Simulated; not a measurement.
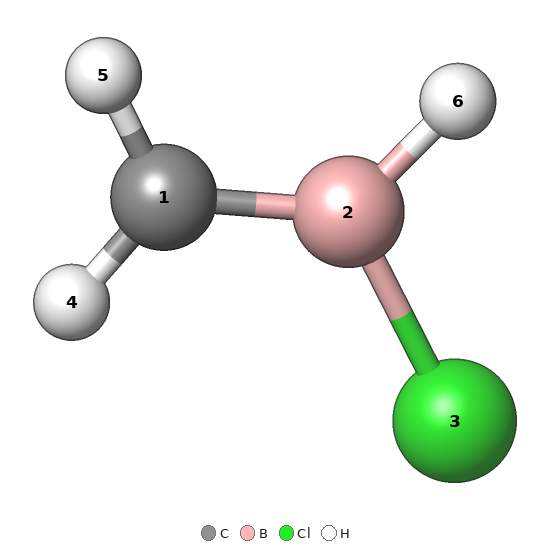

Numbered structure. State: charge −1, singlet. The computed structure is the end point of a PBE-D4/def2-SVPD optimisation. No frequency run is at hand to confirm it as a minimum.

List the bonds and their lengths.

```tsv
bond	length (Å)
C1–B2	1.448
C1–H4	1.105
C1–H5	1.106
B2–Cl3	1.908
B2–H6	1.225
```

The run behind this (6 atoms in its input) took 5 s of wall time on 2 threads of AMD EPYC 9R45. The host was shared, so the time is rough. The program was a development build.
